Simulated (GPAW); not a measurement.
# Work function of Bi2Te3 quintuple layer monolayer at several levels

Aim: the work function of both faces of Bi2Te3 quintuple layer monolayer, and its spread over functionals and bases. Where a layer proves gapped, the work function hangs on where the smearing puts the Fermi level, and the band edges take its place.

Method: GPAW, PAW setups; layer in a repeated cell with vacuum, relaxation of atoms and in-plane cell, in the first sound run; inputs show where later runs differ, in GPAW 26.7.0.

**1. The starting structure**

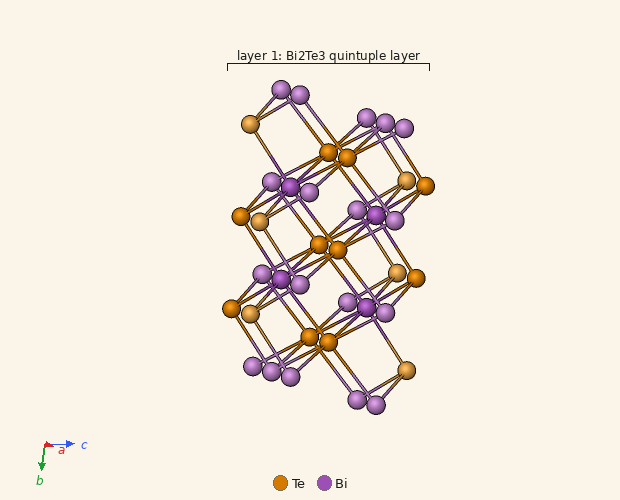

The cell as given, from the side, with the c axis across the page (tellurium orange, bismuth purple). 1×2×1 cells are drawn. Some periodic images of atoms are drawn too.

The cell holds 5 atoms: 3 Te and 2 Bi. Cell: a = 4.440 Å, b = 4.440 Å, c = 25.200 Å, α = 90.0°, β = 90.0°, γ = 120.0°. Vacuum lies along c.

**2. Relaxing the atoms**

Forces are removed first; all later runs use this geometry.

Contents of run.py:

```python
import json
import numpy as np
from ase import Atoms
from ase.filters import FrechetCellFilter
from ase.optimize import BFGS
from gpaw import GPAW, PW

slab = Atoms(
    ['Te', 'Bi', 'Te', 'Bi', 'Te'],
    positions=[
        [-0.00000, 2.56344, 9.00000],
        [2.22000, 1.28172, 10.65000],
        [0.00000, 0.00000, 12.60000],
        [-0.00000, 2.56344, 14.55000],
        [2.22000, 1.28172, 16.20000]],
    cell=[[4.44, 0.0, 0.0], [-2.22, 3.84515, 0.0], [0.0, 0.0, 25.2]],
    pbc=[True, True, True])

slab.calc = GPAW(mode=PW(600), xc='PBE', kpts={'size': (9, 9, 1), 'gamma': True},
                 occupations={'name': 'fermi-dirac', 'width': 0.05}, nbands='160%',
                 convergence={'density': 1e-05}, maxiter=200,
                 symmetry={'tolerance': 1e-3}, txt='slab.txt')
result = {}
# The in-plane cell is free; stress needs a cell that repeats along all three vectors
path = []
opt = BFGS(FrechetCellFilter(slab, mask=[1, 1, 0, 0, 0, 1]), maxstep=0.2)
opt.attach(lambda: path.append((slab.get_potential_energy(), slab.positions.tolist(), slab.get_forces().tolist())))
result['relaxed'] = bool(opt.run(fmax=0.02, steps=45))
result['path'] = path
result['cell'] = slab.cell.tolist()
print('in-plane lattice', slab.cell.cellpar().round(4)[[0, 1, 5]])
energy = slab.get_potential_energy()
fermi = slab.calc.get_fermi_level()
v = slab.calc.get_electrostatic_potential().mean((0, 1)) - fermi
n = slab.calc.get_pseudo_density().mean((0, 1))
L = slab.cell[2, 2]
z = np.arange(len(v)) * L / len(v)
low, high = slab.positions[:, 2].min(), slab.positions[:, 2].max()
below, above = np.interp([low - 6.8, high + 6.8], z, v)
slopes = [np.interp(x, z, np.gradient(v, z)) for x in (low - 6.8, high + 6.8)]
eps = np.array([[slab.calc.get_eigenvalues(k, s) for k in range(len(slab.calc.get_ibz_k_points()))]
                for s in range(slab.calc.get_number_of_spins())]) - fermi
top, bottom = eps[eps < 0].max(), eps[eps > 0].min()
dipole = slab.get_dipole_moment()[2]
print(f'energy {energy:.4f} eV, Fermi level {fermi:.4f} eV, dipole {dipole:.5f} e A')
print(f'potential 6.8 A off the faces, from the Fermi level: lower {below:.4f} eV, upper {above:.4f} eV')
print(f'slope of the potential there: lower {slopes[0]:.5f}, upper {slopes[1]:.5f} eV/A')
print(f'nearest levels on the mesh: {top:.4f} and {bottom:.4f} eV')
print('magnetic moment', round(slab.get_magnetic_moment(), 3))
result.update(energy=energy, fermi=fermi, dipole=dipole, below=below, above=above, slopes=slopes, edges=[top, bottom],
              z=z.tolist(), v=v.tolist(), n=n.tolist(), positions=slab.positions.tolist(),
              forces=slab.get_forces(apply_constraint=False).tolist(), moments=slab.get_magnetic_moments().tolist())
json.dump(result, open('result.json', 'w'))
```

Command:

```bash
OMP_NUM_THREADS=1 OPENBLAS_NUM_THREADS=1 python run.py
```

Log:

```text
Step          Energy          fmax
BFGS:    0      -20.037400        0.397850
BFGS:    1      -20.044160        0.355613
BFGS:    2      -20.074396        0.265006
BFGS:    3      -20.076951        0.259425
BFGS:    4      -20.085552        0.164367
BFGS:    5      -20.089821        0.169084
BFGS:    6      -20.092029        0.140362
BFGS:    7      -20.093337        0.115422
BFGS:    8      -20.095901        0.152623
BFGS:    9      -20.099989        0.163924
BFGS:   10      -20.104477        0.113425
BFGS:   11      -20.106476        0.037871
BFGS:   12      -20.106822        0.007988
in-plane lattice [  4.4219   4.4219 120.    ]
energy -20.1068 eV, Fermi level -0.6355 eV, dipole -0.00100 e A
potential 6.8 A off the faces, from the Fermi level: lower 4.9088 eV, upper 4.9088 eV
slope of the potential there: lower 0.00008, upper -0.00008 eV/A
nearest levels on the mesh: -0.5291 and 0.4001 eV
magnetic moment 0.0
```

Wall time 29 min (1 thread of Arm Neoverse V1, shared host); peak memory 0.67 GiB.

This step gave:

* dipole along the normal: -1.00e-3 e·Å
* levels nearest the Fermi level on the mesh: -0.5291, 0.4001 eV from the Fermi level

The electrostatic potential energy of an electron (without an applied field's), less the Fermi level, planar mean oscillates, so the rows of the table below give means over windows of 2.01 Å about each position, cut where the curve ends. Its maxima inside the range that stand out by 2 % of the span (Å: eV): 9.6: -3.44, 11.6: -0.562, 13.6: -0.562, 15.6: -3.44. Its minima: 8.8: -11.9, 10.5: -12.7, 12.6: -11.7, 14.7: -12.7, 16.4: -11.9.

Electrostatic potential energy of an electron (without an applied field's), less the Fermi level, planar mean against z; means over each step:

```tsv
z (Å)	electrostatic potential energy of an electron (without an applied field's), less the Fermi level, planar mean (eV)
1.00	4.91
3.01	4.91
5.02	4.91
7.03	4.05
9.04	-6.43
11.05	-6.06
13.06	-5.43
15.07	-7.60
17.08	-2.58
19.09	4.84
21.10	4.91
23.11	4.91
```

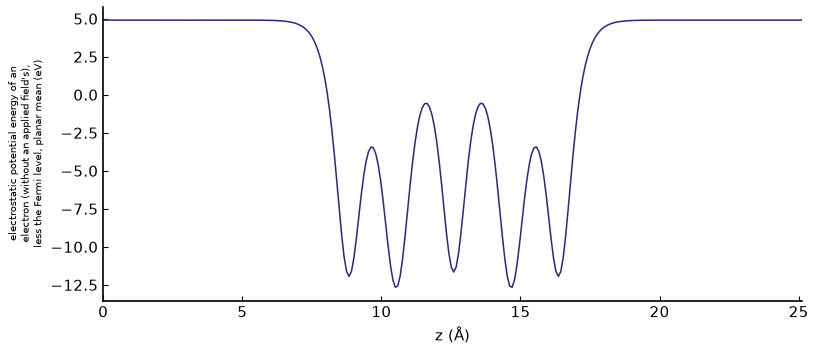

Electrostatic potential energy of an electron (without an applied field's), less the Fermi level, planar mean, plotted against z.

The pseudo valence density, planar mean oscillates, so the rows of the table below give means over windows of 2.28 Å about each position, cut where the curve ends. Its maxima inside the range that stand out by 2 % of the span (Å: e/Å³): 8.2: 0.191, 10.5: 0.872, 12.1: 0.224, 13.1: 0.224, 14.7: 0.872, 17.0: 0.191. Its minima: 8.8: 0.0817, 11.6: 0.183, 12.6: 0.0786, 13.7: 0.183, 16.4: 0.0817.

Table of pseudo valence density, planar mean by z; means over each step:

```tsv
z (Å)	pseudo valence density, planar mean (e/Å³)
3.42	2.2e-6
5.70	0.00121
7.98	0.0969
10.26	0.429
12.54	0.179
14.82	0.428
17.10	0.108
19.38	0.00170
21.66	3.1e-6
```

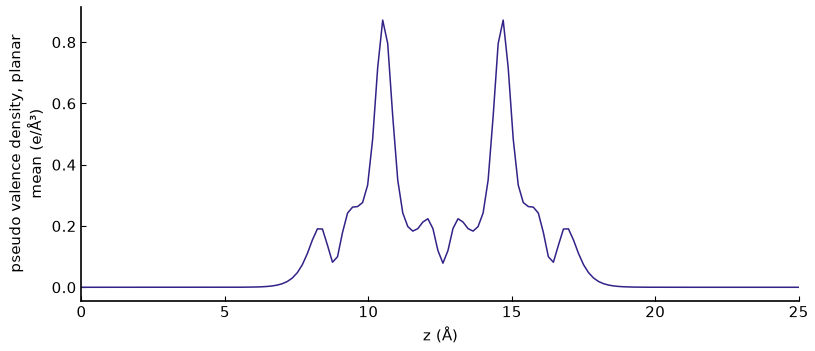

Pseudo valence density, planar mean, plotted against z.

The relaxation lowered the energy of the cell by 0.0694 eV (energies extrapolated to zero smearing; the optimiser's log prints free energies). The largest force left on a free atom is 0.0033 eV/Å.

**3. The slab's potential**

The work function is the vacuum plateau of the electrostatic potential less the Fermi level; a dipole layer lets the two faces have plateaus of their own.

This step: GPAW, PAW setups; slab in vacuum (GPAW 26.7.0).

The cell differs from the one that the last finished run ended in (c 25.200 → 25.561 Å).

Edit run.py of step 2 so:

```diff
@@ -3,4 +3,2 @@
 from ase import Atoms
-from ase.filters import FrechetCellFilter
-from ase.optimize import BFGS
 from gpaw import GPAW, PW
@@ -10,23 +8,16 @@
     positions=[
-        [-0.00000, 2.56344, 9.00000],
-        [2.22000, 1.28172, 10.65000],
-        [0.00000, 0.00000, 12.60000],
-        [-0.00000, 2.56344, 14.55000],
-        [2.22000, 1.28172, 16.20000]],
-    cell=[[4.44, 0.0, 0.0], [-2.22, 3.84515, 0.0], [0.0, 0.0, 25.2]],
-    pbc=[True, True, True])
+        [-0.00000, 2.55298, 9.00000],
+        [2.21094, 1.27649, 10.71829],
+        [0.00000, -0.00000, 12.78066],
+        [-0.00000, 2.55298, 14.84303],
+        [2.21094, 1.27649, 16.56132]],
+    cell=[[4.42188, -0.0, 0.0], [-2.21094, 3.82946, 0.0], [0.0, 0.0, 25.5613]],
+    pbc=[True, True, False])
 
-slab.calc = GPAW(mode=PW(600), xc='PBE', kpts={'size': (9, 9, 1), 'gamma': True},
+slab.calc = GPAW(mode=PW(400), xc='PBE', kpts={'size': (9, 9, 1), 'gamma': True},
                  occupations={'name': 'fermi-dirac', 'width': 0.05}, nbands='160%',
                  convergence={'density': 1e-05}, maxiter=200,
+                 poissonsolver={'dipolelayer': 'xy'},
                  symmetry={'tolerance': 1e-3}, txt='slab.txt')
 result = {}
-# The in-plane cell is free; stress needs a cell that repeats along all three vectors
-path = []
-opt = BFGS(FrechetCellFilter(slab, mask=[1, 1, 0, 0, 0, 1]), maxstep=0.2)
-opt.attach(lambda: path.append((slab.get_potential_energy(), slab.positions.tolist(), slab.get_forces().tolist())))
-result['relaxed'] = bool(opt.run(fmax=0.02, steps=45))
-result['path'] = path
-result['cell'] = slab.cell.tolist()
-print('in-plane lattice', slab.cell.cellpar().round(4)[[0, 1, 5]])
 energy = slab.get_potential_energy()
```

Log:

```text
energy -19.9888 eV, Fermi level -0.6951 eV, dipole -0.00065 e A
potential 6.8 A off the faces, from the Fermi level: lower 4.9108 eV, upper 4.9064 eV
slope of the potential there: lower 0.00007, upper -0.00007 eV/A
nearest levels on the mesh: -0.5293 and 0.4004 eV
magnetic moment 0.0
```

The job ended after 80 s (1 thread; peak memory 0.29 GiB).

Numbers from this step:

```
dipole along the normal                    : -6.53e-4 e·Å
levels nearest the Fermi level on the mesh : -0.5293, 0.4004 eV from the Fermi level
upper work function                        : 4.906 eV
lower work function                        : 4.911 eV
upper ionisation energy                    : 5.436 eV
```

The electrostatic potential energy of an electron (without an applied field's), less the Fermi level, planar mean oscillates, so the rows of the table below give means over windows of 2.02 Å about each position, cut where the curve ends. Its maxima inside the range that stand out by 2 % of the span (Å: eV): 9.8: -3.45, 11.8: -0.567, 13.7: -0.568, 15.8: -3.45. Its minima: 9.1: -11.9, 10.8: -12.6, 12.8: -11.7, 14.8: -12.6, 16.5: -11.9.

The electrostatic potential energy of an electron (without an applied field's), less the Fermi level, planar mean by z; means over each step:

```tsv
z (Å)	electrostatic potential energy of an electron (without an applied field's), less the Fermi level, planar mean (eV)
1.01	4.91
3.03	4.91
5.05	4.91
7.07	4.32
9.09	-5.95
11.11	-6.22
13.13	-5.41
15.15	-7.35
17.17	-3.18
19.19	4.82
21.21	4.91
23.23	4.91
25.25	4.91
```

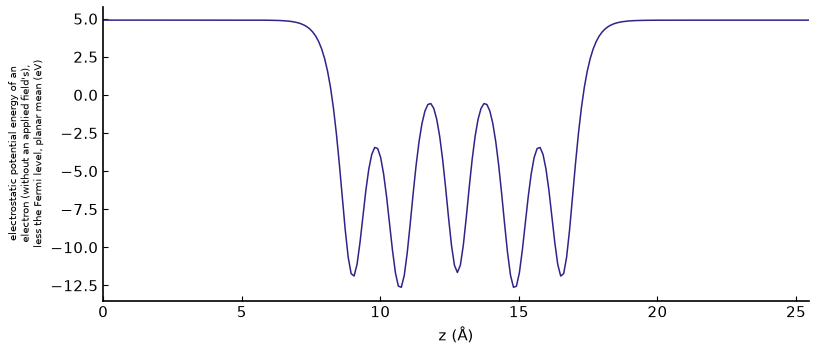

Electrostatic potential energy of an electron (without an applied field's), less the Fermi level, planar mean against z.

The pseudo valence density, planar mean oscillates, so the rows of the table below give means over windows of 2.13 Å about each position, cut where the curve ends. Its maxima inside the range that stand out by 2 % of the span (Å: e/Å³): 8.5: 0.196, 10.7: 0.859, 12.1: 0.219, 13.4: 0.219, 14.9: 0.859, 17.0: 0.196. Its minima: 8.9: 0.0795, 11.7: 0.184, 12.8: 0.0786, 13.8: 0.184, 16.6: 0.0795.

Table of pseudo valence density, planar mean by z; means over each step:

```tsv
z (Å)	pseudo valence density, planar mean (e/Å³)
3.19	0
5.32	2.2e-4
7.46	0.0561
9.58	0.290
11.71	0.319
13.84	0.319
15.97	0.290
18.11	0.0562
20.23	2.2e-4
22.36	0
```

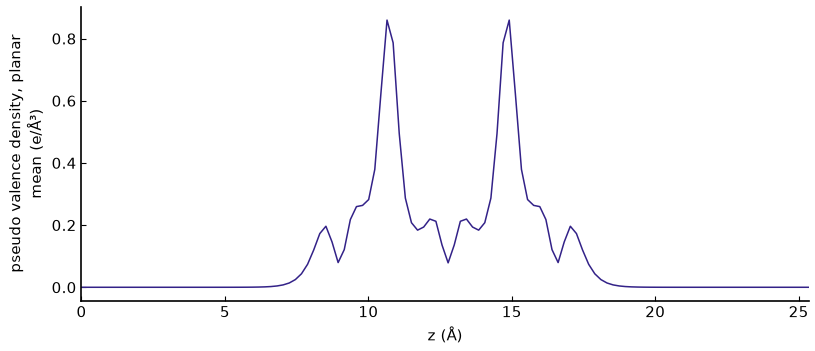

Pseudo valence density, planar mean, plotted against z.

The layer is gapped, so the Fermi level lies somewhere inside the gap, set by smearing and numerics, and these work functions are no property of the material; the band edges below the vacuum level are. The potential is flat to 6.9e-5 eV/Å where it is read, so the vacuum is wide enough.

**4. Self-consistent run: xc = "vdW-DF2"**

The same geometry under vdW-DF2, to see how far the functional moves the levels against the vacuum (the van der Waals functionals take revPBE setups).

Edit run.py of step 3 so:

```diff
@@ -16,3 +16,3 @@
 
-slab.calc = GPAW(mode=PW(400), xc='PBE', kpts={'size': (9, 9, 1), 'gamma': True},
+slab.calc = GPAW(mode=PW(400), xc='vdW-DF2', kpts={'size': (9, 9, 1), 'gamma': True},
                  occupations={'name': 'fermi-dirac', 'width': 0.05}, nbands='160%',
```

Log:

```text
energy -669.4508 eV, Fermi level -0.8225 eV, dipole -0.00065 e A
potential 6.8 A off the faces, from the Fermi level: lower 5.2199 eV, upper 5.2155 eV
slope of the potential there: lower 0.00005, upper -0.00005 eV/A
nearest levels on the mesh: -0.5532 and 0.4190 eV
magnetic moment 0.0
```

Wall time 97 s (1 thread); peak memory 0.56 GiB.

Numbers from this step:

```yaml
dipole_along_the_normal: -6.51e-4 e·Å
levels_nearest_the_fermi_level_on_the_mesh: -0.5532, 0.4190 eV from the Fermi level
upper_work_function: 5.216 eV
lower_work_function: 5.220 eV
upper_ionisation_energy: 5.769 eV
```

The electrostatic potential energy of an electron (without an applied field's), less the Fermi level, planar mean oscillates, so the rows of the table below give means over windows of 2.02 Å about each position, cut where the curve ends. Its maxima inside the range that stand out by 2 % of the span (Å: eV): 9.8: -3.63, 11.8: -0.766, 13.7: -0.767, 15.8: -3.63. Its minima: 9.1: -12.0, 10.8: -12.9, 12.8: -11.8, 14.8: -12.9, 16.5: -12.0.

The electrostatic potential energy of an electron (without an applied field's), less the Fermi level, planar mean by z; means over each step:

```tsv
z (Å)	electrostatic potential energy of an electron (without an applied field's), less the Fermi level, planar mean (eV)
1.01	5.22
3.03	5.22
5.05	5.22
7.07	4.56
9.09	-6.02
11.11	-6.45
13.13	-5.58
15.15	-7.57
17.17	-3.14
19.19	5.11
21.21	5.21
23.23	5.22
25.25	5.22
```

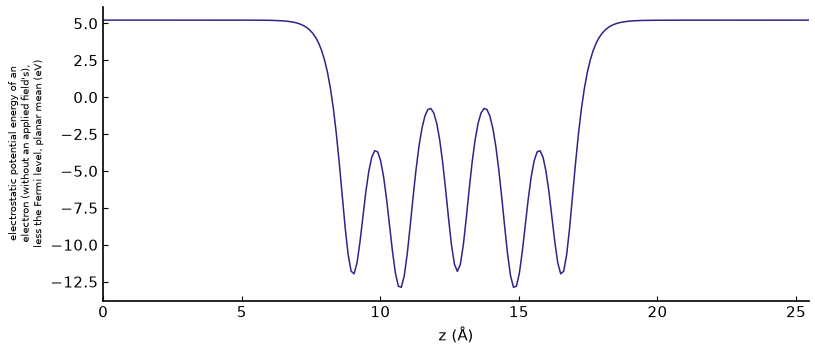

Electrostatic potential energy of an electron (without an applied field's), less the Fermi level, planar mean against z.

The pseudo valence density, planar mean oscillates, so the rows of the table below give means over windows of 2.13 Å about each position, cut where the curve ends. Its maxima inside the range that stand out by 2 % of the span (Å: e/Å³): 8.5: 0.196, 10.7: 0.859, 12.1: 0.220, 13.4: 0.220, 14.9: 0.859, 17.0: 0.196. Its minima: 8.9: 0.0792, 11.7: 0.184, 12.8: 0.0793, 13.8: 0.184, 16.6: 0.0792.

Pseudo valence density, planar mean against z; means over each step:

```tsv
z (Å)	pseudo valence density, planar mean (e/Å³)
3.19	1.8e-6
5.32	2.8e-4
7.46	0.0565
9.58	0.289
11.71	0.319
13.84	0.319
15.97	0.290
18.11	0.0566
20.23	2.9e-4
22.36	1.8e-6
```

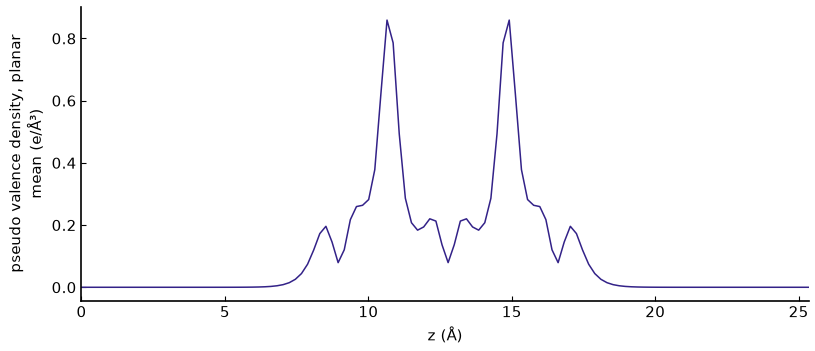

Pseudo valence density, planar mean against z.

Force by atom:

```tsv
atom	x (eV/Å)	y (eV/Å)	z (eV/Å)	size
Te1	0.000	0.000	-0.665	0.665
Bi2	0.000	0.000	0.047	0.047
Te3	0.000	0.000	0.000	0.000
Bi4	0.000	0.000	-0.047	0.047
Te5	0.000	0.000	0.665	0.665
```

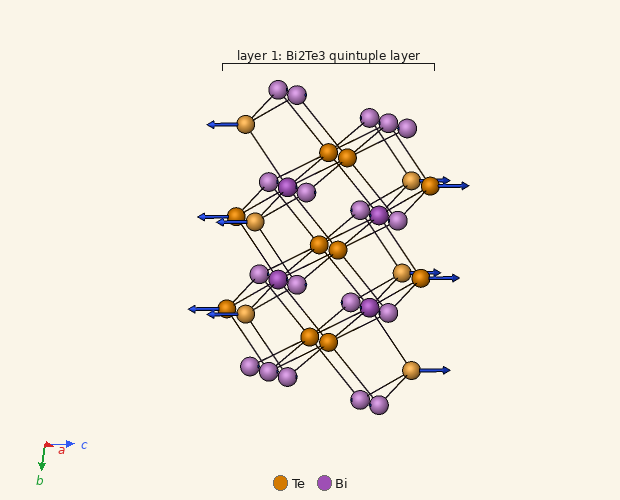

Force as arrows, the longest 0.665 eV/Å. 1×2×1 cells are drawn. Some periodic images of atoms are drawn too.

The highest filled level lies 0.553 eV under the Fermi level, so the ionisation energy from the upper face is 5.216 + 0.553 = 5.769 eV, against 5.436 eV in the base run.

**5. Self-consistent run: xc = "revPBE"**

The same geometry under revPBE, to see how far the functional moves the levels against the vacuum.

Edit run.py of step 4 so:

```diff
@@ -16,3 +16,3 @@
 
-slab.calc = GPAW(mode=PW(400), xc='vdW-DF2', kpts={'size': (9, 9, 1), 'gamma': True},
+slab.calc = GPAW(mode=PW(400), xc='revPBE', kpts={'size': (9, 9, 1), 'gamma': True},
                  occupations={'name': 'fermi-dirac', 'width': 0.05}, nbands='160%',
```

Log:

```text
energy -18.5721 eV, Fermi level -0.5936 eV, dipole -0.00065 e A
potential 6.8 A off the faces, from the Fermi level: lower 4.8047 eV, upper 4.8003 eV
slope of the potential there: lower 0.00007, upper -0.00007 eV/A
nearest levels on the mesh: -0.5520 and 0.4227 eV
magnetic moment 0.0
```

It took 81 s on 1 thread; peak memory 0.29 GiB.

Numbers from this step:

```yaml
dipole_along_the_normal: -6.50e-4 e·Å
levels_nearest_the_fermi_level_on_the_mesh: -0.5520, 0.4227 eV from the Fermi level
upper_work_function: 4.800 eV
lower_work_function: 4.805 eV
upper_ionisation_energy: 5.352 eV
```

The electrostatic potential energy of an electron (without an applied field's), less the Fermi level, planar mean oscillates, so the rows of the table below give means over windows of 2.02 Å about each position, cut where the curve ends. Its maxima inside the range that stand out by 2 % of the span (Å: eV): 9.8: -3.54, 11.8: -0.666, 13.7: -0.667, 15.8: -3.54. Its minima: 9.1: -12.0, 10.8: -12.7, 12.8: -11.7, 14.8: -12.7, 16.5: -12.0.

The electrostatic potential energy of an electron (without an applied field's), less the Fermi level, planar mean by z; means over each step:

```tsv
z (Å)	electrostatic potential energy of an electron (without an applied field's), less the Fermi level, planar mean (eV)
1.01	4.80
3.03	4.80
5.05	4.80
7.07	4.22
9.09	-6.04
11.11	-6.32
13.13	-5.50
15.15	-7.45
17.17	-3.27
19.19	4.72
21.21	4.80
23.23	4.80
25.25	4.80
```

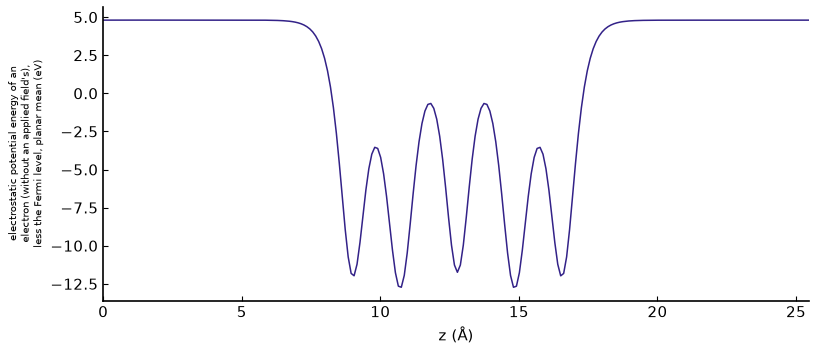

Electrostatic potential energy of an electron (without an applied field's), less the Fermi level, planar mean against z.

The highest filled level lies 0.552 eV under the Fermi level, so the ionisation energy from the upper face is 4.800 + 0.552 = 5.352 eV, against 5.436 eV in the base run.

(Continued in part 2 of 2.)

[Logs are printed without paths, hosts, clocks, repeated set-up lines and the standing remarks that a program may print on its own settings, such as how far it seeks lower states.]

[Hosts, paths, dates, database ids (printed as entryN), source tags and the programs' standing remarks are cut or masked in the printed files.]
